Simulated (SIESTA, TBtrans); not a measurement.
# Transport through 17 atomic layers of ZnSe(001), Se-terminated, between Pd(100) leads (relaxed at zero bias, lead layers held), part 3 of 3

A study of how the conductance of 17 atomic layers of ZnSe(001), Se-terminated, between Pd(100) leads (relaxed at zero bias, lead layers held) changes with the level of theory. The current runs along the third cell vector; the first and last atoms are layers of the leads.

SIESTA 5.4.2 and TBtrans 5.4.2; PBE, numerical atomic orbitals (DZP), PseudoDojo norm-conserving files converted to PSML; other levels are named step by step (the session's first sound run).

So far, conductance (G₀): step 5 (transmission at zero bias, case PBE, DZP, periodic) 4.1e-4. Also open channels of the lead: step 5 3.16.

In doubt: a PseudoDojo file used here is known to give poor structures and forces (step 7), which bears on pressures, cells, forces and phonons.

## (7) T(E) at 0 V, case basis SZP

This step: PBE, numerical atomic orbitals (SZP), PseudoDojo norm-conserving files converted to PSML; Hamiltonian of the periodic cell between leads' self-energies (TBtrans 5.4.2).

Contents of TBT.fdf:

```
TS.Voltage 0 eV
TBT.HS DEV.TSHS
%block TBT.k
  14 0 0 0.0
  0 14 0 0.0
  0 0 1 0.0
%endblock TBT.k
%block TBT.Contour.line
  from -1.02 eV to 1.02 eV
  delta 0.04 eV
  method mid-rule
%endblock TBT.Contour.line
TBT.T.Bulk true
TBT.DOS.Gf true
TBT.T.Eig 0
TBT.Elecs.Eta 0.0001 eV
%include DEV.fdf
```

Run with:

```sh
$ OMP_NUM_THREADS=1 mpirun -n 4 tbtrans TBT.fdf > szp.tbt0.out
```

What it wrote:

```text
[set-up: chosen lines alone; mixer, timer, moment and ruler lines and repeats of a warning are left out throughout]
                           *  WELCOME TO TBtrans  *
reinit: Reading from file TBT.fdf
reinit: System Label: DEV
tbt: Number of transport k-points = 100
tbt: Electronic temperature (reference)             =  300.0000 K
tbt: No applied bias
tbt:           >> Electrodes <<
tbt: >> Left
tbt:   Chemical shift                               =    0.000000 eV
tbt:   Electronic temperature                       =  300.000000 K
[...]
tbt:   Electronic temperature                       =  300.000000 K
tbt:   Electrode self-energy imaginary Eta          =  0.1000E-03 eV
ts:              >> TBtrans contour <<
 Left principal cell is perfect!
 Right principal cell is perfect!
Region (27): [A]-device
  [ 9 -- 35 ]
  [ 1 -- 8 ]
  [ 9 -- 14 ]
  [ 36 -- 43 ]
  [ 29 -- 35 ]
Region (6): [TRI] device region
tbt: [memory] sum of electrode and sparse: 9.649 MB
tbt: Estimated file size of DEV.TBT.nc: 11.118 MB
[...]
Currents (ensure entire Fermi function window):
Left -> Right, V [V] / I [A]:  0.00000     V /  0.00000     A
Left -> Right, V [V] / P [W]:  0.00000     V /  0.00000     W
```

It took 2.4 min on 4 MPI ranks of Arm Neoverse V2, shared host; peak memory 0.21 GiB.

Numbers from this step:

| Quantity | Value |
| --- | --- |
| transmission at the Fermi level | 4.01e-6 |
| open channels of the lead | 3.078 |
| conductance | 3.81e-6 G₀ |
| conductance per area | 1.90e9 S/m² |

One spin. Transmission against energy, zero at the Fermi level:

```tsv
energy (eV)	transmission
-1.000	2.6e-5
-0.880	1.5e-5
-0.760	8.9e-6
-0.640	5.6e-6
-0.520	5.2e-6
-0.400	5.3e-6
-0.280	5.2e-6
-0.200	5.5e-6
-0.160	4.3e-6
-0.040	3.7e-6
0.000	4.0e-6
0.040	3.4e-6
0.120	7.5e-6
0.160	3.5e-6
0.280	3.2e-6
0.400	3.2e-6
0.440	5.8e-6
0.520	3.9e-6
0.640	4.7e-6
0.760	6.2e-6
0.880	8.5e-6
1.000	1.2e-5
```

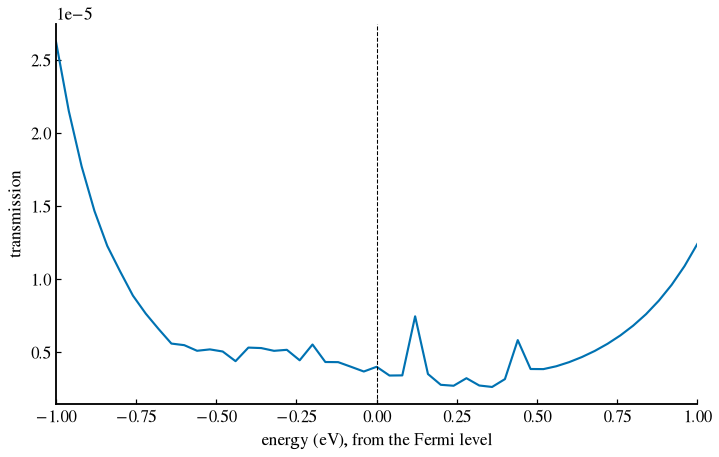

Transmission against energy.

The conductance is 3.8e-6 G0, 0.0092 times that of the case PBE, DZP, periodic. Per area that is a resistance of 526 Ω µm².

## (8) Levels compared

This step: transmission of one junction over levels of basis, functional and code, with cost (SIESTA post-processed).

The levels are set side by side. They share one geometry, unless a row names other leads, so they differ by the settings that each row names.

Times from shared hosts. Ladder, by row:

```tsv
level	program	T at E_F, sum over listed spins	conductance (G0)	r.m.s. of T(E) from the first row	core-minutes, all zero-bias steps
PBE, DZP, periodic	TBtrans	3.87e-4	4.13e-4	0	214.5
basis SZP	TBtrans	4.01e-6	3.81e-6	0.006966	74.4
```

1e-10 stands for smaller values and for energies where a level's lead has no channel. Table of transmission by energy, zero at the Fermi level:

```tsv
energy (eV)	PBE, DZP, periodic	basis SZP
-1.000	1.4e-4	2.6e-5
-0.920	1.2e-4	1.8e-5
-0.800	1.0e-4	1.1e-5
-0.720	9.9e-5	7.7e-6
-0.600	1.0e-4	5.5e-6
-0.520	1.1e-4	5.2e-6
-0.400	1.3e-4	5.3e-6
-0.320	1.5e-4	5.1e-6
-0.200	2.1e-4	5.5e-6
-0.120	2.9e-4	4.3e-6
0.000	3.9e-4	4.0e-6
0.120	6.2e-4	7.5e-6
0.200	5.5e-4	2.8e-6
0.320	0.00105	2.7e-6
0.400	0.00222	3.2e-6
0.440	0.00324	5.8e-6
0.480	0.00445	3.9e-6
0.600	0.00540	4.3e-6
0.720	0.00753	5.6e-6
0.800	0.0185	6.8e-6
0.840	0.0231	7.6e-6
0.880	0.0207	8.5e-6
1.000	0.0163	1.2e-5
```

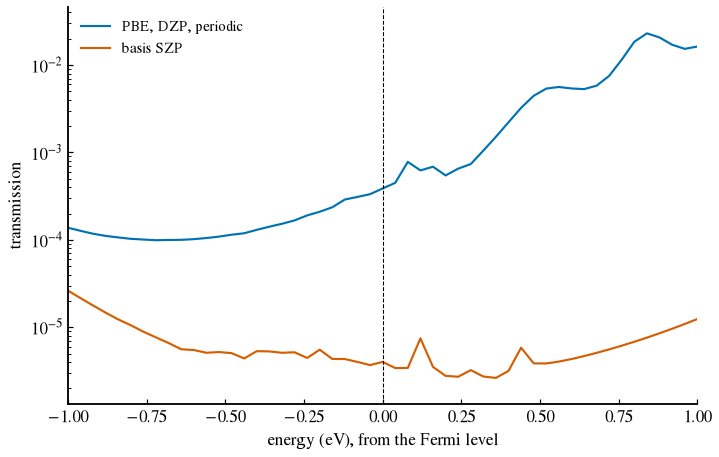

Transmission against energy.

## (9) Outcome

```yaml
conductance_pbe_dzp_periodic: 4.1e-4 G₀
conductance_basis_szp: 3.8e-6 G₀
largest_force_component_left_on_a_free_atom_in_the_relaxation_shown_at_its_settings: 0.0788 eV/Å
```

In words: The conductance is 4.1e-4 G0 by PBE, DZP, periodic and spans 3.8e-6 (basis SZP) to 4.1e-4 G0 (PBE, DZP, periodic) over the 2 levels of the ladder counted here; side tests aren't counted. So the choice decides the result. In the case PBE, DZP, periodic the junction passes 0.013 % of what the lead's channels allow, which is tunnelling. Among rungs that give a conductance the cost spans 74 to 214 core-minutes on shared hosts, where costs within about 30 % count as alike and the number of cycles enters too; no other level comes within 10 % of the conductance by PBE, DZP, periodic. In the case basis SZP T(E) doesn't run one way near the Fermi level; it lies from 3.4e-6 to 4.0e-6 within 0.08 eV. The transverse mesh and the energy step were not refined, so the conductance is not shown to be converged. The barrier is strained to the lead's lattice, with one termination and registry; semilocal functionals give it too small a gap. Of the session's 8 records, 1 is not shown: repeated electrode runs and relaxations, cycles of the same form as earlier ones, some side tests of settings, or summaries that rest on unsound runs.

[Logs are printed without paths, hosts, clocks, repeated set-up lines and the standing remarks that a program may print on its own settings, such as how far it seeks lower states.]

[Hosts, paths, dates, database ids (printed as entryN), source tags and the programs' standing remarks are cut or masked in the printed files.]

[The hand estimate by Mott's formula is printed only where it lies within 25 % of the full integral.]
